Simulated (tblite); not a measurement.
## Geometry relaxation of C$_{4}$H$_{9}$GeO (part 1 of 4)

- system: C$_{4}$H$_{9}$GeO, multiplicity 2
- method: GFN2-xTB geometry optimisation, gas phase (tblite 0.8.0)

It belongs to a series of runs on one base structure; here: H removed from sp3 C.

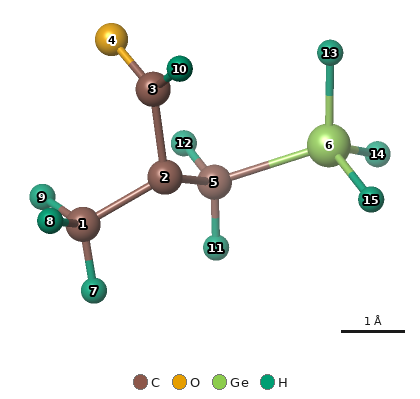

Figure 1. The input geometry (ball-and-stick view, seen at a tilt; atoms are numbered from 1 in the order of the input). Sticks mark near contacts. Bond lengths as drawn: C–C 1.49 to 1.53 Å, C–Ge 1.94 Å, C–H 1.09 to 1.12 Å, C–O 1.24 Å and Ge–H 1.55 to 1.56 Å.

Input
```
{"job": {"kind": "relax", "xc": "GFN2-xTB", "basis": "xTB"}, "charge": 0, "multiplicity": 2}
C     -1.731700    -1.050600    -0.463200
C     -0.668800    -0.205600     0.219700
C     -1.064800     1.231700     0.311500
O     -1.250200     1.901000    -0.714100
C      0.705500    -0.387700    -0.428900
Ge     2.116300     0.344000     0.688600
H     -1.466600    -2.120000    -0.424100
H     -2.707000    -0.913700     0.061900
H     -1.847000    -0.746600    -1.524200
H     -1.217600     1.696000     1.283600
H      0.918000    -1.468200    -0.579500
H      0.726400     0.107600    -1.428300
H      1.899300     1.869700     0.885400
H      3.498600     0.096400     0.013800
H      2.085300    -0.345900     2.076000
```

The first line tells a small driver script what to run in tblite; the rest is the geometry in Å.

Run as:
```bash
OMP_NUM_THREADS=1 python <driver script> task.json out
```

What the program printed
```
step      E/eV     max force
  0    -517.44610    2.509
  1    -517.55259    2.859
  2    -517.64652    0.599
  3    -517.67741    0.390
  4    -517.69641    0.456
  5    -517.71003    0.333
  6    -517.72358    0.347
  7    -517.73500    0.391
  8    -517.74662    0.367
  9    -517.75762    0.455
 10    -517.76914    0.409
 11    -517.78041    0.366
 12    -517.79096    0.336
 13    -517.80034    0.258
 14    -517.80694    0.205
 15    -517.81141    0.173
 16    -517.81590    0.157
 17    -517.81925    0.122
 18    -517.82111    0.097
 19    -517.82246    0.108
 20    -517.82407    0.116
 21    -517.82596    0.112
 22    -517.82790    0.108
 23    -517.82965    0.116
 24    -517.83139    0.111
 25    -517.83343    0.101
 26    -517.83564    0.112
 27    -517.83774    0.112
 28    -517.83954    0.164
 29    -517.84161    0.144
 30    -517.84438    0.200
 31    -517.85018    0.369
 32    -517.85663    0.341
 33    -517.87098    0.450
 34    -517.89730    0.694
 35    -517.91312    0.783
 36    -517.96821    0.615
 37    -518.02990    0.673
 38    -518.08223    0.734
 39    -518.13314    0.644
 40    -518.21638    1.659
 41    -518.26355    0.838
 42    -518.31811    0.509
 43    -518.36763    0.569
 44    -518.41060    0.706
 45    -518.47172    1.106
 46    -518.52927    1.392
 47    -518.58344    1.138
 48    -518.61691    1.547
 49    -518.66224    0.750
 50    -518.70454    0.525
 51    -518.75688    0.519
 52    -518.77894    0.421
 53    -518.81950    0.625
 54    -518.84062    0.910
 55    -518.86494    0.379
 56    -518.88016    0.291
 57    -518.89029    0.289
 58    -518.89709    0.260
 59    -518.90542    0.175
 60    -518.91084    0.185
 61    -518.91426    0.162
 62    -518.91778    0.126
 63    -518.92176    0.126
 64    -518.92556    0.137
 65    -518.92823    0.126
 66    -518.92986    0.105
 67    -518.93125    0.082
 68    -518.93271    0.080
 69    -518.93391    0.073
 70    -518.93463    0.067
 71    -518.93512    0.061
 72    -518.93562    0.045
 73    -518.93618    0.056
 74    -518.93664    0.052
 75    -518.93688    0.031
 76    -518.93703    0.028
 77    -518.93718    0.028
 78    -518.93737    0.036
 79    -518.93758    0.041
 80    -518.93782    0.040
 81    -518.93809    0.045
 82    -518.93839    0.057
 83    -518.93875    0.063
 84    -518.93925    0.064
 85    -518.94000    0.077
 86    -518.94114    0.090
 87    -518.94267    0.103
 88    -518.94441    0.135
 89    -518.94636    0.161
 90    -518.94924    0.186
 91    -518.95199    0.356
 92    -518.95220    0.597
 93    -518.96741    0.546
 94    -518.97134    0.699
 95    -518.98437    0.283
 96    -518.99407    0.623
 97    -519.01391    0.342
 98    -519.02307    0.265
 99    -519.02762    0.328
100    -519.02986    0.170
101    -519.03380    0.164
102    -519.03727    0.192
103    -519.04716    0.255
104    -519.05334    0.142
105    -519.05671    0.139
106    -519.05922    0.160
107    -519.06179    0.170
108    -519.06508    0.171
109    -519.06777    0.109
110    -519.06975    0.099
111    -519.07132    0.115
112    -519.07272    0.100
113    -519.07378    0.069
114    -519.07432    0.050
115    -519.07461    0.072
116    -519.07486    0.074
117    -519.07514    0.062
118    -519.07543    0.053
119    -519.07572    0.047
120    -519.07594    0.037
121    -519.07608    0.031
122    -519.07616    0.027
123    -519.07625    0.027
124    -519.07641    0.028
125    -519.07667    0.049
126    -519.07700    0.065
127    -519.07732    0.062
128    -519.07756    0.046
129    -519.07773    0.056
130    -519.07790    0.052
131    -519.07810    0.040
132    -519.07836    0.048
133    -519.07872    0.052
134    -519.07916    0.058
135    -519.07958    0.044
136    -519.07990    0.041
137    -519.08012    0.040
138    -519.08029    0.040
139    -519.08041    0.033
140    -519.08048    0.018
141    -519.08052    0.018
142    -519.08056    0.020
143    -519.08062    0.026
144    -519.08072    0.028
145    -519.08079    0.025
146    -519.08086    0.020
147    -519.08090    0.018
148    -519.08094    0.018
149    -519.08099    0.020
150    -519.08105    0.020
151    -519.08111    0.017
152    -519.08115    0.012
153    -519.08118    0.010
154    -519.08121    0.018
155    -519.08124    0.025
156    -519.08129    0.027
157    -519.08137    0.025
158    -519.08145    0.025
159    -519.08156    0.032
160    -519.08166    0.039
161    -519.08178    0.037
162    -519.08191    0.027
163    -519.08204    0.027
164    -519.08218    0.029
165    -519.08234    0.033
166    -519.08247    0.027
167    -519.08256    0.025
168    -519.08262    0.019
169    -519.08267    0.024
170    -519.08271    0.011
171    -519.08273    0.007
```

Trajectory as extended XYZ (Å, eV, eV/Å), 54 of the 172 frames kept, from step=0 to step=171
```
15
Properties=species:S:1:pos:R:3:forces:R:3 step=0 energy=-517.44610
C    -1.7317   -1.0506   -0.4632   -0.4170  -0.0490   0.8130
C    -0.6688   -0.2056    0.2197    0.3190   0.1220  -1.7820
C    -1.0648    1.2317    0.3115   -0.2590   0.7680  -2.3740
O    -1.2502    1.9010   -0.7141    0.3850  -1.2310   2.0090
C     0.7055   -0.3877   -0.4289   -0.6700  -0.4130   0.0430
Ge    2.1163    0.3440    0.6886    0.7150   0.4990   0.5420
H    -1.4666   -2.1200   -0.4241   -0.0660   0.4670  -0.0700
H    -2.7070   -0.9137    0.0619    0.6040  -0.1180  -0.4960
H    -1.8470   -0.7466   -1.5242    0.0450  -0.1190   0.5530
H    -1.2176    1.6960    1.2836    0.0280  -0.0040   0.4410
H     0.9180   -1.4682   -0.5795   -0.2980   0.5210  -0.0350
H     0.7264    0.1076   -1.4283   -0.0940  -0.2510   0.5520
H     1.8993    1.8697    0.8854    0.2060  -0.7070  -0.0260
H     3.4986    0.0964    0.0138   -0.5930   0.1680   0.4050
H     2.0853   -0.3459    2.0760    0.0970   0.3470  -0.5760
15
Properties=species:S:1:pos:R:3:forces:R:3 step=3 energy=-517.67741
C    -1.7374   -1.0517   -0.4435    0.0120  -0.0260  -0.0880
C    -0.6637   -0.1991    0.1519   -0.0940   0.1290  -0.1070
C    -1.0642    1.2257    0.2859   -0.0400   0.1950  -0.3020
O    -1.2473    1.8985   -0.6987   -0.0020   0.1100   0.1930
C     0.6909   -0.3958   -0.4237    0.2920   0.1220   0.1300
Ge    2.1381    0.3603    0.7064   -0.1330  -0.0550  -0.0570
H    -1.4688   -2.1038   -0.4254    0.0510  -0.0670   0.0530
H    -2.6933   -0.9164    0.0490   -0.1040   0.0360   0.0900
H    -1.8478   -0.7542   -1.4969   -0.1380  -0.0970   0.0750
H    -1.2133    1.6854    1.2928    0.1220  -0.3620  -0.0790
H     0.9044   -1.4534   -0.5822   -0.1410  -0.0810  -0.0430
H     0.7246    0.0976   -1.4064    0.1100  -0.0030   0.0480
H     1.9102    1.8386    0.8852    0.1540  -0.2000   0.0440
H     3.4719    0.1051    0.0336   -0.2060   0.1140   0.2210
H     2.0913   -0.3289    2.0503    0.1170   0.1850  -0.1770
15
Properties=species:S:1:pos:R:3:forces:R:3 step=6 energy=-517.72358
C    -1.7400   -1.0561   -0.4423   -0.0580  -0.0110   0.0210
C    -0.6669   -0.1852    0.1207    0.0240  -0.0520   0.0500
C    -1.0645    1.2314    0.2637    0.0150   0.0240  -0.1040
O    -1.2520    1.9314   -0.6958   -0.0510   0.2490  -0.0010
C     0.7070   -0.3912   -0.4125   -0.2600  -0.1390  -0.1830
Ge    2.1288    0.3583    0.7053   -0.0690  -0.0260  -0.0110
H    -1.4632   -2.1069   -0.4182    0.0200  -0.0270   0.0780
H    -2.6979   -0.9138    0.0560    0.0700  -0.0150   0.0710
H    -1.8678   -0.7680   -1.4888   -0.1630  -0.0780  -0.1740
H    -1.1971    1.6395    1.2887    0.0550  -0.1200   0.0340
H     0.8842   -1.4555   -0.5862   -0.0130  -0.0160   0.0380
H     0.7412    0.0958   -1.3957    0.1860   0.0620  -0.0660
H     1.9311    1.8125    0.8915    0.0280   0.1820   0.0560
H     3.4453    0.1204    0.0633    0.1610   0.0090  -0.0240
H     2.1074   -0.3045    2.0285    0.0560  -0.0440   0.2160
15
Properties=species:S:1:pos:R:3:forces:R:3 step=10 energy=-517.76914
C    -1.7550   -1.0652   -0.4473   -0.0490  -0.0180  -0.0840
C    -0.6810   -0.1734    0.0726   -0.0820   0.1100  -0.3850
C    -1.0633    1.2465    0.2223   -0.0470   0.0200   0.1030
O    -1.2650    2.0162   -0.6802    0.0640  -0.1190   0.1740
C     0.6850   -0.4054   -0.4368    0.2240   0.1140   0.0180
Ge    2.1077    0.3523    0.7080    0.1200   0.0340   0.1240
H    -1.4562   -2.1112   -0.3917   -0.0530   0.0350   0.0110
H    -2.6909   -0.9161    0.0837   -0.0550  -0.0430   0.0620
H    -1.9285   -0.8090   -1.5044   -0.0760  -0.1390   0.0920
H    -1.1661    1.5637    1.2853   -0.0090   0.1480  -0.0160
H     0.8584   -1.4712   -0.5864    0.0140  -0.0270  -0.0580
H     0.8015    0.1058   -1.4030    0.0190  -0.0720  -0.0700
H     1.9595    1.8223    0.9109   -0.0610   0.0110  -0.0070
H     3.4515    0.1394    0.0906    0.0230  -0.0280  -0.0420
H     2.1379   -0.2866    2.0545   -0.0310  -0.0260   0.0780
15
Properties=species:S:1:pos:R:3:forces:R:3 step=13 energy=-517.80034
C    -1.7781   -1.0751   -0.4584    0.0110   0.0180   0.0330
C    -0.6996   -0.1486   -0.0331    0.1450   0.0210   0.0900
C    -1.0669    1.2558    0.2062    0.0020   0.0840  -0.0590
O    -1.2684    2.0801   -0.6458    0.0100  -0.0220   0.1010
C     0.6887   -0.4053   -0.4601    0.1510   0.0950   0.0710
Ge    2.1120    0.3546    0.7329   -0.0120  -0.0440  -0.0260
H    -1.4589   -2.1090   -0.3663    0.0040  -0.0910  -0.0140
H    -2.6885   -0.9259    0.1163   -0.0510   0.0260   0.0260
H    -1.9994   -0.8704   -1.5093   -0.1880  -0.1260  -0.1230
H    -1.1413    1.5249    1.2851   -0.0140   0.0810   0.0410
H     0.8400   -1.4822   -0.5951    0.0710   0.1700  -0.0360
H     0.8617    0.1015   -1.4213    0.0930  -0.1000  -0.0460
H     1.9725    1.8345    0.9270   -0.0740  -0.0950  -0.0140
H     3.4632    0.1501    0.1061   -0.0870  -0.0340   0.0130
H     2.1585   -0.2770    2.0938   -0.0610   0.0180  -0.0570
15
Properties=species:S:1:pos:R:3:forces:R:3 step=16 energy=-517.81590
C    -1.7880   -1.0788   -0.4636    0.0440  -0.0010  -0.0110
C    -0.6985   -0.1313   -0.0889   -0.0530  -0.0360   0.0830
C    -1.0655    1.2657    0.1982    0.0600  -0.0320   0.0640
O    -1.2708    2.1197   -0.6192   -0.0350   0.0880  -0.0640
C     0.7058   -0.3927   -0.4666   -0.1340   0.0010  -0.0610
Ge    2.1134    0.3518    0.7452   -0.0530  -0.0020  -0.0330
H    -1.4611   -2.1139   -0.3535    0.0060   0.0650  -0.0050
H    -2.6889   -0.9275    0.1365    0.1410   0.0530  -0.0440
H    -2.0632   -0.9241   -1.5178   -0.0370  -0.0550   0.0980
H    -1.1282    1.5105    1.2881    0.0040  -0.0200  -0.0020
H     0.8402   -1.4684   -0.6041    0.1270   0.0260   0.0320
H     0.9098    0.0864   -1.4361    0.0910   0.0160  -0.0060
H     1.9702    1.8277    0.9346   -0.0730  -0.0300  -0.0050
H     3.4583    0.1515    0.1173   -0.0130  -0.0530  -0.0110
H     2.1619   -0.2687    2.1079   -0.0750  -0.0200  -0.0360
15
Properties=species:S:1:pos:R:3:forces:R:3 step=19 energy=-517.82246
C    -1.7838   -1.0783   -0.4645    0.0080   0.0030   0.0210
C    -0.6981   -0.1312   -0.0839    0.0060   0.0390  -0.1010
C    -1.0613    1.2694    0.2016   -0.0360   0.0160  -0.0190
O    -1.2723    2.1249   -0.6153    0.0180  -0.0390   0.0140
C     0.7031   -0.3869   -0.4714    0.0330  -0.0200  -0.0280
Ge    2.1084    0.3498    0.7424   -0.0250   0.0070  -0.0110
H    -1.4601   -2.1119   -0.3534    0.0470  -0.0040   0.0270
H    -2.6776   -0.9208    0.1368    0.0020   0.0340   0.0610
H    -2.0788   -0.9391   -1.5136    0.0450   0.0320   0.0220
H    -1.1278    1.5147    1.2903    0.0280  -0.0260   0.0120
H     0.8587   -1.4591   -0.6029    0.0330  -0.0500   0.0200
H     0.9257    0.0835   -1.4415   -0.0170   0.0540   0.0060
H     1.9563    1.8222    0.9337   -0.0450   0.0100   0.0010
H     3.4541    0.1426    0.1154   -0.0300  -0.0320   0.0070
H     2.1490   -0.2717    2.1044   -0.0680  -0.0250  -0.0320
15
Properties=species:S:1:pos:R:3:forces:R:3 step=23 energy=-517.82965
C    -1.7844   -1.0800   -0.4600    0.0100   0.0150   0.0220
C    -0.6986   -0.1131   -0.1449    0.0550  -0.0420   0.0460
C    -1.0612    1.2760    0.1913    0.0740  -0.0290  -0.0700
O    -1.2742    2.1557   -0.5981   -0.0120   0.0160   0.0600
C     0.7085   -0.3855   -0.4926    0.0370   0.0300   0.0120
Ge    2.0924    0.3499    0.7431   -0.0100   0.0090   0.0180
H    -1.4440   -2.1075   -0.3335    0.0070   0.0240   0.0410
H    -2.6582   -0.9052    0.1670    0.0140  -0.0190   0.0350
H    -2.1130   -0.9717   -1.5017    0.0160   0.0190  -0.0030
H    -1.1080    1.4873    1.2923   -0.0080  -0.0390  -0.0790
H     0.8795   -1.4609   -0.6005   -0.0760   0.0580  -0.0650
H     0.9651    0.0923   -1.4506   -0.0240  -0.0390  -0.0390
H     1.9331    1.8190    0.9396   -0.0150   0.0370  -0.0040
H     3.4387    0.1281    0.1262   -0.0030   0.0010   0.0070
H     2.1199   -0.2765    2.1003   -0.0650  -0.0390   0.0190
15
Properties=species:S:1:pos:R:3:forces:R:3 step=26 energy=-517.83564
C    -1.7809   -1.0782   -0.4502    0.0390  -0.0050  -0.0010
C    -0.6880   -0.1032   -0.1895   -0.0630   0.0070   0.0540
C    -1.0489    1.2754    0.1726   -0.0020   0.0460   0.0360
O    -1.2773    2.1837   -0.5777    0.0260   0.0040  -0.0500
C     0.7216   -0.3795   -0.5100   -0.0780   0.0110  -0.0640
Ge    2.0757    0.3525    0.7463    0.0510   0.0350   0.0660
H    -1.4263   -2.0999   -0.3076   -0.0430   0.0340   0.0120
H    -2.6385   -0.8935    0.2014    0.0910  -0.0270  -0.0550
H    -2.1340   -0.9917   -1.4892    0.0100  -0.0140   0.1110
H    -1.0913    1.4539    1.2797   -0.0040  -0.0430  -0.0010
H     0.8841   -1.4544   -0.6108   -0.0250  -0.0160  -0.0910
H     0.9911    0.0951   -1.4650    0.0130  -0.0410  -0.0660
H     1.9085    1.8223    0.9434    0.0140  -0.0050  -0.0040
H     3.4221    0.1147    0.1383    0.0290   0.0340   0.0260
H     2.0776   -0.2893    2.0964   -0.0580  -0.0200   0.0270
15
Properties=species:S:1:pos:R:3:forces:R:3 step=29 energy=-517.84161
C    -1.7707   -1.0763   -0.4365    0.0470  -0.0050   0.0640
C    -0.6813   -0.0881   -0.2377    0.0320   0.0810  -0.0710
C    -1.0359    1.2820    0.1528   -0.0790  -0.0570   0.0790
O    -1.2749    2.2177   -0.5573    0.0880   0.0370  -0.0950
C     0.7279   -0.3706   -0.5423    0.0370  -0.0080  -0.0210
Ge    2.0606    0.3583    0.7581   -0.0690  -0.0910  -0.0870
H    -1.4098   -2.0884   -0.2729    0.0320  -0.0950  -0.0080
H    -2.6021   -0.8829    0.2383   -0.0600   0.0280   0.0350
H    -2.1604   -1.0196   -1.4601   -0.0130  -0.0130   0.0050
H    -1.0721    1.4084    1.2655   -0.0480   0.0460   0.0950
H     0.8856   -1.4475   -0.6391   -0.0170  -0.0040  -0.0580
H     1.0257    0.0920   -1.4950   -0.0130   0.0090  -0.0240
H     1.8796    1.8284    0.9481    0.0490  -0.0330   0.0180
H     3.4087    0.1038    0.1573    0.0410   0.0680   0.0820
H     2.0146   -0.3094    2.0987   -0.0270   0.0370  -0.0130
15
Properties=species:S:1:pos:R:3:forces:R:3 step=32 energy=-517.85663
C    -1.7438   -1.0740   -0.4010   -0.0610  -0.0410   0.0820
C    -0.6743   -0.0447   -0.3493    0.0570  -0.1930   0.0060
C    -1.0322    1.2954    0.1273    0.1590  -0.1190  -0.0400
O    -1.2477    2.2752   -0.5314    0.1320   0.0310   0.1750
C     0.7401   -0.3568   -0.6073   -0.0200   0.0010  -0.0330
Ge    2.0229    0.3532    0.7646   -0.1310  -0.1020  -0.1490
H    -1.3750   -2.0815   -0.2139    0.1270   0.0150   0.0110
H    -2.5422   -0.8579    0.3049   -0.0500   0.0690   0.1440
H    -2.2081   -1.0748   -1.3916   -0.0050  -0.0270  -0.1010
H    -1.0474    1.3308    1.2566   -0.2780   0.1430  -0.1360
H     0.8837   -1.4391   -0.7014   -0.0630   0.0890   0.0000
H     1.0867    0.0884   -1.5483    0.0000   0.0990  -0.0290
H     1.8428    1.8242    0.9608    0.0380  -0.0580   0.0200
H     3.3897    0.1016    0.2137    0.0970   0.0420   0.0960
H     1.9006   -0.3318    2.0944   -0.0020   0.0520  -0.0450
```

The GFN2-xTB geometry optimisation behind this (15 atoms in its input) took 0.84 s of wall time on one thread of Arm Neoverse V2, with a peak memory of 0.18 GiB. The host was shared with other jobs.
